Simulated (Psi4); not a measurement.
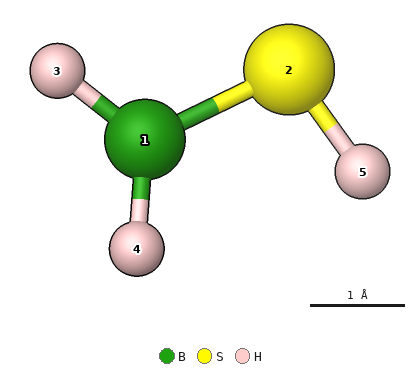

**Figure 1.** The input geometry (ball-and-stick view, seen at a tilt; atoms are numbered from 1 in the order of the input). Bond lengths as drawn: B–H 1.19 Å, B–S 1.76 Å and H–S 1.34 Å.

# Single-point calculation, with input and output: BH3S

BH3S, SMILES BS, computed with REMP2/def2-SVPD, RHF, DKH2 (Psi4 1.11).

The geometry comes from this level: PBE0-D4/def2-TZVP.

### Input file (bh3s.py)
```python
import psi4

psi4.set_memory(1600000000)
psi4.set_num_threads(1)
psi4.core.set_output_file('run.log', False)

with open('bh3s.xyz') as f:
    atoms = ''.join(f.readlines()[2:])
geom = psi4.geometry('0 1\n' + atoms + 'symmetry c1')

options = {'basis': 'def2-SVPD', 'freeze_core': True, 'cc_type': 'df', 'num_frozen_uocc': 1, 'df_basis_scf': 'cc-pvtz-jkfit', 'relativistic': 'dkh', 'dkh_order': 2}
psi4.set_options(options)

e, wfn = psi4.energy("remp2", return_wfn=True)
print(f'total energy {e:.8f} hartree = {e * 27.211386:.5f} eV')
```

### File bh3s.xyz
```
5
BH3S
B     -0.392100    -0.421000     0.088100
S      0.161700     1.236900    -0.154300
H     -1.562900    -0.556400     0.264200
H      0.367100    -1.337600     0.074200
H      1.476100     1.004400    -0.313600
```

Machine: 1 thread of Intel Xeon @ 2.90GHz (Ice Lake), 16 GiB of memory available, shared host.

Launch command:
```bash
python bh3s.py
```

### Output
```
Relativistic analytic gradients are not implemented yet, re-routing to finite differences.
    For method 'REMP2', SCF Algorithm Type (re)set to DISK_DF.

   => Loading Basis Set <=

    Name: DEF2-SVPD
    Role: ORBITAL
    Keyword: BASIS

         ---------------------------------------------------------
                                   SCF
                              RHF Reference
                        1 Threads,   1525 MiB Core
         ---------------------------------------------------------

  ==> Geometry <==

    Molecular point group: c1
    Full point group: C1

    Geometry (in Angstrom), charge = 0, multiplicity = 1:

       Center              X                  Y                   Z               Mass
    ------------   -----------------  -----------------  -----------------  -----------------
         B           -0.416784975465    -1.160373673089     0.173707856119    11.009305360000
         S            0.137015024535     0.497526326911    -0.068692143881    31.972071174400
         H           -1.587584975465    -1.295773673089     0.349807856119     1.007825032230
         H            0.342415024535    -2.076973673089     0.159807856119     1.007825032230
         H            1.451415024535     0.265026326911    -0.227992143881     1.007825032230

  Running in c1 symmetry.

  Rotational constants: A =      4.31742  B =      0.51204  C =      0.45775 [cm^-1]
  Rotational constants: A = 129433.03974  B =  15350.65054  C =  13723.10208 [MHz]
  Nuclear repulsion =   43.070548964180006

  Charge       = 0
  Multiplicity = 1
  Electrons    = 24
  Nalpha       = 12
  Nbeta        = 12

  ==> Algorithm <==

  SCF Algorithm Type is DISK_DF.
  DIIS enabled.
  MOM disabled.
  Fractional occupation disabled.
  Guess Type is SAD.
  Energy threshold   = 1.00e-08
  Density threshold  = 1.00e-08
  Integral threshold = 1.00e-12

  ==> Primary Basis <==

  Basis Set: DEF2-SVPD
    Blend: DEF2-SVPD
    Number of shells: 31
    Number of basis functions: 71
    Number of Cartesian functions: 75
    Spherical Harmonics?: true
    Max angular momentum: 2

   => Loading Basis Set <=

    Name: CC-PVTZ-JKFIT
    Role: JKFIT
    Keyword: DF_BASIS_SCF

   => Loading Basis Set <=

    Name: (DEF2-SVPD AUX)
    Role: DECON
    Keyword: BASIS_RELATIVISTIC

  ==> Integral Setup <==

  ==> DiskDFJK: Density-Fitted J/K Matrices <==

    J tasked:                  Yes
    K tasked:                  Yes
    wK tasked:                  No
    Integrals threads:           1
    Memory [MiB]:             1144
    Algorithm:                Core
    Integral Cache:           SAVE
    Schwarz Cutoff:          1E-12
    Fitting Condition:       1E-10

   => Auxiliary Basis Set <=

  Basis Set: CC-PVTZ-JKFIT
    Blend: CC-PVTZ-JKFIT
    Number of shells: 92
    Number of basis functions: 290
    Number of Cartesian functions: 346
    Spherical Harmonics?: true
    Max angular momentum: 4

    Computing 2-order Douglas-Kroll-Hess integrals.
    Adding Douglas-Kroll-Hess corrections to the potential integrals.
  Minimum eigenvalue in the overlap matrix is 8.7039159399E-04.
  Reciprocal condition number of the overlap matrix is 1.2843285453E-04.
    Using symmetric orthogonalization.

  ==> Pre-Iterations <==

  SCF Guess: Superposition of Atomic Densities via on-the-fly atomic UHF (no occupation information).

   -------------------------
    Irrep   Nso     Nmo
   -------------------------
     A         71      71
   -------------------------
    Total      71      71
   -------------------------

  ==> Iterations <==

                           Total Energy        Delta E     RMS |[F,P]|

   @DF-RHF iter SAD:  -424.25029586071156   -4.24250e+02   0.00000e+00
   @DF-RHF iter   1:  -424.75882284442423   -5.08527e-01   2.41747e-03 DIIS/ADIIS
   @DF-RHF iter   2:  -424.78581906122861   -2.69962e-02   8.02898e-04 DIIS/ADIIS
   @DF-RHF iter   3:  -424.78888229660021   -3.06324e-03   2.63840e-04 DIIS/ADIIS
   @DF-RHF iter   4:  -424.78951579776356   -6.33501e-04   6.66024e-05 DIIS
   @DF-RHF iter   5:  -424.78956523133104   -4.94336e-05   2.03880e-05 DIIS
   @DF-RHF iter   6:  -424.78957017527654   -4.94395e-06   7.94880e-06 DIIS
   @DF-RHF iter   7:  -424.78957079606715   -6.20791e-07   1.67278e-06 DIIS
   @DF-RHF iter   8:  -424.78957082994572   -3.38786e-08   4.62982e-07 DIIS
   @DF-RHF iter   9:  -424.78957083201465   -2.06893e-09   1.01751e-07 DIIS
   @DF-RHF iter  10:  -424.78957083212003   -1.05388e-10   2.13918e-08 DIIS
   @DF-RHF iter  11:  -424.78957083212475   -4.71800e-12   4.95323e-09 DIIS
  Energy and wave function converged.

  ==> Post-Iterations <==

    Orbital Energies [Eh]
    ---------------------

    Doubly Occupied:

       1A    -92.246394     2A     -9.032003     3A     -7.640584
       4A     -6.673835     5A     -6.672431     6A     -6.671547
       7A     -0.997590     8A     -0.685798     9A     -0.579412
      10A     -0.502711    11A     -0.456108    12A     -0.406326

    Virtual:

      13A      0.072825    14A      0.079382    15A      0.092687
      16A      0.099703    17A      0.117983    18A      0.122238
      19A      0.161469    20A      0.194660    21A      0.206472
      22A      0.213590    23A      0.264124    24A      0.278357
      25A      0.284771    26A      0.299938    27A      0.315096
      28A      0.345376    29A      0.352965    30A      0.374964
      31A      0.383339    32A      0.405142    33A      0.415955
      34A      0.441508    35A      0.450394    36A      0.459884
      37A      0.467657    38A      0.483253    39A      0.493063
      40A      0.510706    41A      0.578283    42A      0.587535
      43A      0.689154    44A      0.750573    45A      0.813566
      46A      0.900103    47A      0.974277    48A      1.005603
      49A      1.024220    50A      1.046883    51A      1.142204
      52A      1.163451    53A      1.215322    54A      1.216876
      55A      1.266109    56A      1.354088    57A      1.453128
      58A      1.512258    59A      1.539482    60A      1.706251
      61A      1.748766    62A      1.832247    63A      1.958537
      64A      2.006539    65A      2.109683    66A      2.250683
      67A      2.254542    68A      2.467967    69A      2.570184
      70A      2.936823    71A      2.952540

    Final Occupation by Irrep:
              A
    DOCC [    12 ]
    NA   [    12 ]
    NB   [    12 ]

  @DF-RHF Final Energy:  -424.78957083212475

   => Energetics <=

    Nuclear Repulsion Energy =             43.0705489641800057
    One-Electron Energy =                -670.5907581535783493
    Two-Electron Energy =                 202.7306383572735342
    Total Energy =                       -424.7895708321248094

Computation Completed

Properties will be evaluated at   0.000000,   0.000000,   0.000000 [a0]

Properties computed using the SCF density matrix

 Multipole Moments:

 ------------------------------------------------------------------------------------
     Multipole            Electronic (a.u.)      Nuclear  (a.u.)        Total (a.u.)
 ------------------------------------------------------------------------------------

 L = 1.  Multiply by 2.5417464519 to convert [e a0] to [Debye]
 Dipole X            :         -0.2762922            0.5944334            0.3181412
 Dipole Y            :          1.6242119           -1.7936679           -0.1694560
 Dipole Z            :         -0.1238080            0.0965434           -0.0272647
 Magnitude           :                                                    0.3614865

 ------------------------------------------------------------------------------------

	total time  =          0 seconds =       0.00 minutes
  Constructing Basis Sets for DFOCC...

   => Loading Basis Set <=

    Name: CC-PVTZ-JKFIT
    Role: JKFIT
    Keyword: DF_BASIS_SCF

   => Loading Basis Set <=

    Name: (DEF2-SVPD AUX)
    Role: RIFIT
    Keyword: DF_BASIS_CC

  Module DFOCC Options:
  ----------------------------------------------------------------------------
  ACTIVE                        => (empty)
  BASIS_RELATIVISTIC            => (empty)
  BENCH                         => (empty)
  CC_DIIS_MAX_VECS              => (empty)
  CC_DIIS_MIN_VECS              => (empty)
  CC_LAMBDA                     => (empty)
  CC_MAXITER                    => (empty)
  CC_TYPE                       => DF              !
  CHOLESKY                      => FALSE           !
  CHOLESKY_TOLERANCE            => (empty)
  CI_TYPE                       => (empty)
  COMPUT_S2                     => (empty)
  CUBEPROP_BASIS_FUNCTIONS      => (empty)
  CUBEPROP_FILEPATH             => (empty)
  CUBEPROP_ISOCONTOUR_THRESHOLD => (empty)
  CUBEPROP_ORBITALS             => (empty)
  CUBEPROP_TASKS                => (empty)
  CUBIC_BASIS_TOLERANCE         => (empty)
  CUBIC_BLOCK_MAX_POINTS        => (empty)
  CUBIC_GRID_OVERAGE            => (empty)
  CUBIC_GRID_SPACING            => (empty)
  CUTOFF                        => (empty)
  DDX                           => (empty)
  DEBUG                         => (empty)
  DERTYPE                       => (empty)
  DF_BASIS_CC                   => (empty)
  DIE_IF_NOT_CONVERGED          => (empty)
  DKH_ORDER                     => 2               !
  DOCC                          => (empty)
  DO_DIIS                       => (empty)
  DO_LEVEL_SHIFT                => (empty)
  DO_SCS                        => FALSE           !
  DO_SOS                        => FALSE           !
  E3_SCALE                      => (empty)
  EKT_IP                        => (empty)
  EXTERNAL_POTENTIAL_SYMMETRY   => (empty)
  E_CONVERGENCE                 => 1e-06           !
  FREEZE_CORE                   => 1               !
  FREEZE_CORE_POLICY            => (empty)
  FROZEN_DOCC                   => (empty)
  FROZEN_UOCC                   => (empty)
  HESS_TYPE                     => (empty)
  INTEGRAL_CUTOFF               => (empty)
  INTEGRAL_PACKAGE              => (empty)
  LEVEL_SHIFT                   => (empty)
  LINEQ_SOLVER                  => (empty)
  LITERAL_CFOUR                 => (empty)
  LS_THC_BASIS_TOLERANCE        => (empty)
  LS_THC_DF                     => (empty)
  LS_THC_PRUNING_SCHEME         => (empty)
  LS_THC_RADIAL_POINTS          => (empty)
  LS_THC_SPHERICAL_POINTS       => (empty)
  LS_THC_S_EPSILON              => (empty)
  LS_THC_WEIGHTS_TOLERANCE      => (empty)
  MAT_NUM_COLUMN_PRINT          => (empty)
  MAX_MOGRAD_CONVERGENCE        => (empty)
  MAX_RADIAL_MOMENT             => (empty)
  MBIS_D_CONVERGENCE            => (empty)
  MBIS_MAXITER                  => (empty)
  MBIS_PRUNING_SCHEME           => (empty)
  MBIS_RADIAL_POINTS            => (empty)
  MBIS_SPHERICAL_POINTS         => (empty)
  MOLDEN_WITH_VIRTUAL           => (empty)
  MOLDEN_WRITE                  => (empty)
  MO_DIIS_NUM_VECS              => (empty)
  MO_MAXITER                    => (empty)
  MO_STEP_MAX                   => (empty)
  MP2_AMP_TYPE                  => (empty)
  MP2_OS_SCALE                  => (empty)
  MP2_SOS_SCALE                 => (empty)
  MP2_SOS_SCALE2                => (empty)
  MP2_SS_SCALE                  => (empty)
  MP2_TYPE                      => (empty)
  MP_TYPE                       => (empty)
  NAT_ORBS                      => FALSE           !
  NUM_FROZEN_DOCC               => (empty)
  NUM_FROZEN_UOCC               => 1               !
  NUM_GPUS                      => (empty)
  OCC_ORBS_PRINT                => (empty)
  OEPROP                        => (empty)
  OO_SCALE                      => (empty)
  OPT_METHOD                    => (empty)
  ORBITAL_OPTIMIZER_PACKAGE     => (empty)
  ORB_OPT                       => FALSE           !
  ORB_RESP_SOLVER               => (empty)
  ORTH_TYPE                     => (empty)
  PARENT_SYMMETRY               => (empty)
  PCG_BETA_TYPE                 => (empty)
  PCG_CONVERGENCE               => (empty)
  PCG_MAXITER                   => (empty)
  PCM                           => (empty)
  PE                            => (empty)
  PPL_TYPE                      => (empty)
  PRINT                         => (empty)
  PRINT_NOONS                   => (empty)
  PROPERTIES                    => (empty)
  PROPERTIES_ORIGIN             => (empty)
  PUREAM                        => (empty)
  QCHF                          => (empty)
  QC_MODULE                     => (empty)
  RAS1                          => (empty)
  RAS2                          => (empty)
  RAS3                          => (empty)
  RAS4                          => (empty)
  READ_SCF_3INDEX               => (empty)
  REGULARIZATION                => (empty)
  REG_PARAM                     => (empty)
  RELATIVISTIC                  => DKH             !
  REMP_A                        => (empty)
  RESTRICTED_DOCC               => (empty)
  RESTRICTED_UOCC               => (empty)
  RMS_MOGRAD_CONVERGENCE        => (empty)
  R_CONVERGENCE                 => (empty)
  SCF_TYPE                      => DISK_DF         !
  SCREENING                     => (empty)
  SCS_TYPE                      => (empty)
  SOCC                          => (empty)
  SOS_TYPE                      => (empty)
  TRIPLES_IABC_TYPE             => (empty)
  WFN                           => (empty)
  WFN_TYPE                      => DF-OREMP        !
  WRITER_FILE_LABEL             => (empty)
  ZORA_BASIS_TOLERANCE          => (empty)
  ZORA_NR_DEBUG                 => (empty)
  ZORA_PRUNING_SCHEME           => (empty)
  ZORA_RADIAL_POINTS            => (empty)
  ZORA_SPHERICAL_POINTS         => (empty)

	For this residual convergence, default PCG convergence is:     1.00e-07
	For this energy convergence, default residual convergence is:     3.16e-07

 ==============================================================================
 ==============================================================================
 ==============================================================================

                       DF-REMP

 ==============================================================================
 ==============================================================================
 ==============================================================================

	MO spaces...

	 FC   OCC   VIR   FV
	----------------------
	  6    6    58    1

	Number of basis functions in the DF-CC basis: 211

	Total memory requirement for DF+CC int:      9.86 MB

	Computing DF-MP2 energy ...
	=======================================================================
	Nuclear Repulsion Energy (a.u.)    :    43.07054896418001
	DF-HF Energy (a.u.)                :  -424.78957083212475
	REF Energy (a.u.)                  :  -424.78957083212475
	DF-MP2 Correlation Energy (a.u.)   :    -0.23295647690369
	DF-MP2 Total Energy (a.u.)         :  -425.02252730902842
	=======================================================================
	Using A=     0.15 as REMP mixing parameter

 ==============================================================================
 ================ Performing DF-REMP iterations... =============================
 ==============================================================================

  Iter       E_corr                  DE                 T2 RMS
  ----   ----------------      ----------------       ----------
   1      -0.2581915483         -0.0252350714         1.33e-04
   2      -0.2655359163         -0.0073443679         3.88e-05
   3      -0.2656373415         -0.0001014253         5.55e-06
   4      -0.2656223421          0.0000149994         1.45e-06
   5      -0.2656200252          0.0000023169         3.29e-07
   6      -0.2656206533         -0.0000006281         7.94e-08

 ==============================================================================
 ===================== DF-REMP ITERATIONS ARE CONVERGED =======================
 ==============================================================================

	=======================================================================
	================ REMP FINAL RESULTS ===================================
	=======================================================================
	Nuclear Repulsion Energy (a.u.)    :    43.07054896418001
	SCF Energy (a.u.)                  :  -424.78957083212475
	REF Energy (a.u.)                  :  -424.78957083212475
	DF-REMP Correlation Energy (a.u.)  :    -0.26562065331920
	DF-REMP Total Energy (a.u.)        :  -425.05519148544397
	=======================================================================

	total time  =          0 seconds =       0.00 minutes
```

### Standard output
```
total energy -425.05519149 hartree = -11566.34089 eV
```

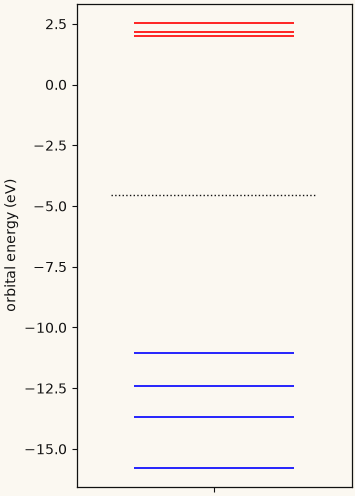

**Figure 2.** Orbital energies near the frontier (SCF reference); the dotted line parts filled from empty levels, and levels within 0.02 eV of each other stand side by side. Highest filled −11.06 eV, lowest empty 1.98 eV, 13.04 eV apart.

### Summary

- outcome: converged
- total energy: −425.055191 hartree
- SCF energy: −424.789571 hartree
- MP2 energy: −425.022527 hartree
- correlation energy: −0.265621 hartree
- basis functions: 71
- HOMO of the SCF reference: −11.06 eV
- LUMO of the SCF reference: 1.98 eV
- wall time: 2.7 s
- peak memory: 0.22 GiB

Settings chosen away from the usual ones: num_frozen_uocc set to 1; df_basis_scf set to cc-pvtz-jkfit.
